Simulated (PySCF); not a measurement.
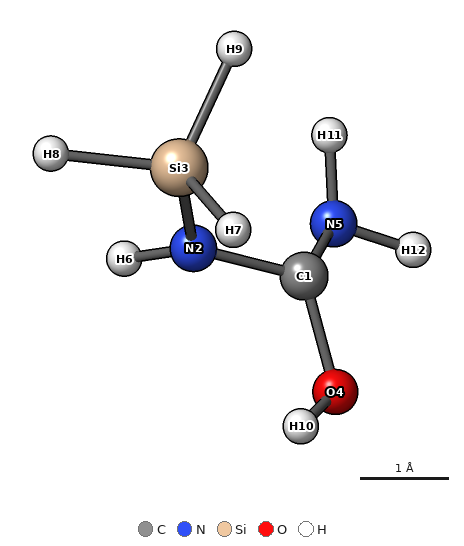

*The structure (ball-and-stick view, seen at a tilt; atoms are numbered from 1 in the order of the input).*

Bond lengths as drawn: C–N 1.40 Å, C–O 1.37 Å, H–N 1.01 to 1.02 Å, H–O 0.96 Å, H–Si 1.49 to 1.50 Å and N–Si 1.74 Å.

## CH7N2OSi: EPR calculation

CH7N2OSi, multiplicity 2, computed with UKS B3LYP, IGLO-III on C N O Si, pcH-1 on H, non-relativistic, mean-field spin-orbit, GIAO (PySCF 2.14.0).

**The input**
```
{"job": {"kind": "epr"}, "charge": 0, "multiplicity": 2}
C      0.834501    -0.321314    -0.262732
N     -0.423987     0.254917    -0.485127
Si    -1.684499     0.125875     0.703255
O      1.198834    -1.361910    -1.078235
N      1.901392     0.570898    -0.115153
H     -0.479906     0.943546    -1.241480
H     -2.053894    -1.301721     0.950059
H     -2.864594     0.857709     0.149395
H     -1.319119     0.729775     2.025362
H      0.391311    -1.850147    -1.270918
H      1.746388     1.228691     0.641352
H      2.791511     0.095210     0.001449
```

The first line tells a small driver script what to run in PySCF; the rest is the geometry in Å.

Machine: 1 CPU thread, shared host.

Launched with:
```bash
OMP_NUM_THREADS=1 python <driver script> task.json out
```

**The program's output**
```
UKS, coarse grid
  cycle   1  E = -516.52617437  |g| = 5.52e-01
  cycle   2  E = -516.35939067  |g| = 8.72e-01
  cycle   3  E = -516.63203939  |g| = 8.75e-02
  cycle   4  E = -516.63388381  |g| = 5.28e-02
  cycle   5  E = -516.63494475  |g| = 8.01e-03
  cycle   6  E = -516.63497842  |g| = 2.49e-03
  cycle   7  E = -516.63498258  |g| = 1.66e-03
  cycle   8  E = -516.63498416  |g| = 5.54e-04
UKS, final grid
  cycle   1  E = -516.63500325  |g| = 7.92e-04
  cycle   2  E = -516.63500285  |g| = 1.28e-03
  cycle   3  E = -516.63500351  |g| = 6.66e-05
  cycle   4  E = -516.63500351  |g| = 2.01e-05
E = -516.63500351 Eh   <S^2> = 0.7529 (exact 0.7500)
g shifts (ppm)      1          2          3
  rmc          -198       -198       -198
  gc             17         35         33
  oz_so        -172        798       1243
  total        -353        635       1077
hyperfine (MHz)  atom isotope    a_iso     a_fc   dipolar eigenvalues
    0   13C     262.60     262.66    -64.98    -64.44    129.43
    1   14N      38.60      38.60     -1.28     -0.52      1.81
    2  29Si     -27.21     -27.22     -0.84      0.21      0.63
    3   17O     -24.72     -24.78    -42.79     20.61     22.18
    4   14N      -1.22      -1.19     -7.47     -7.22     14.69
    5    1H     114.59     114.59     -4.27     -2.83      7.10
    6    1H       0.88       0.88     -2.48     -1.90      4.38
    7    1H       5.95       5.95     -1.37     -1.00      2.37
    8    1H      -1.13      -1.13     -2.34     -1.89      4.23
    9    1H      -7.07      -7.10    -11.12     -7.30     18.42
   10    1H      12.31      12.30     -9.58     -5.71     15.29
   11    1H       3.88       3.87     -9.57     -4.76     14.33
```

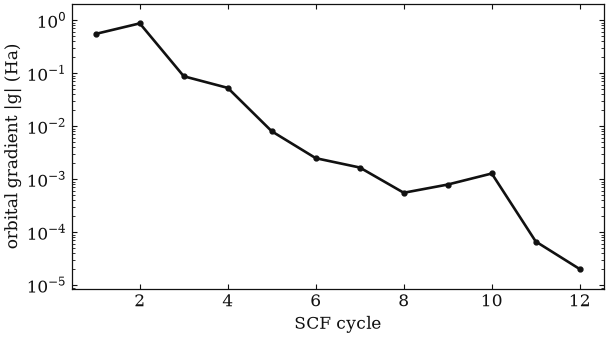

*Convergence of the self-consistent field: orbital gradient |g| against the SCF cycle.*

All cycles printed in the log are drawn one after another.

**Results in brief**

| quantity | value |
| --- | --- |
| outcome | converged |
| total energy | −516.635004 hartree |
| ⟨S²⟩ | 0.753 |
| isotropic g | 2.0028 |
| wall time | 50 s |
| peak memory | 0.9 GiB |

Hardware: one thread of Arm Neoverse V1. The machine was shared with other jobs.
